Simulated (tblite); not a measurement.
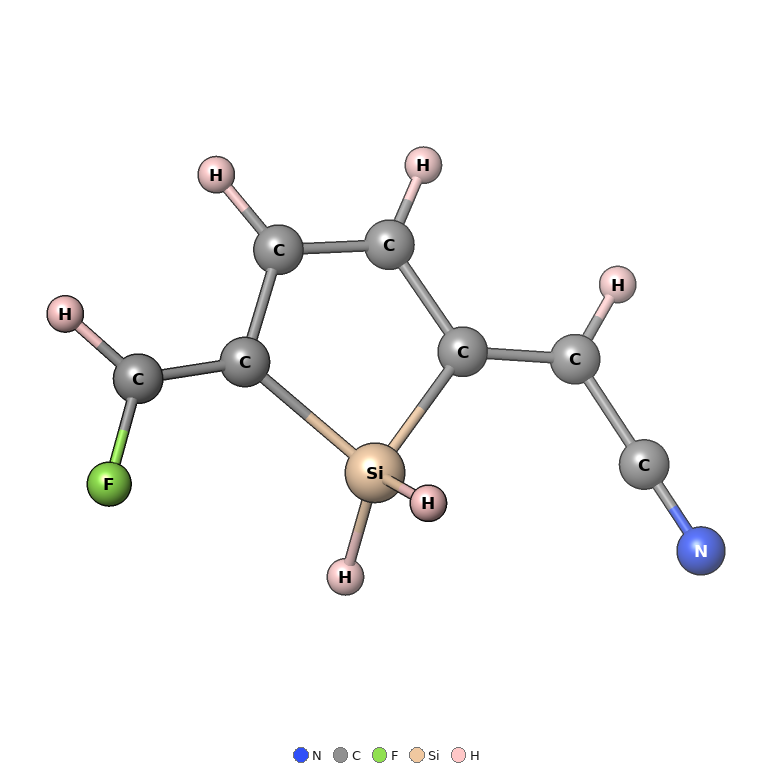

Depth is shown by fading: the farther an atom, the more it takes the colour of the background. The geometry was computed by an optimisation with GFN2-xTB. A GFN2-xTB frequency run at this geometry shows a minimum.

> List the symmetry elements and name the point group.

It has 1 mirror plane, so the point group is Cs. The group has 2 operations. The geometry is achiral, and symmetry allows a dipole moment.

Time and hardware: the GFN2-xTB harmonic vibrations run behind this (16 atoms in its input) took 1.2 s (wall time) on one thread of Arm Neoverse N1, with a peak memory of 0.18 GiB. The host was shared, so the time is rough.
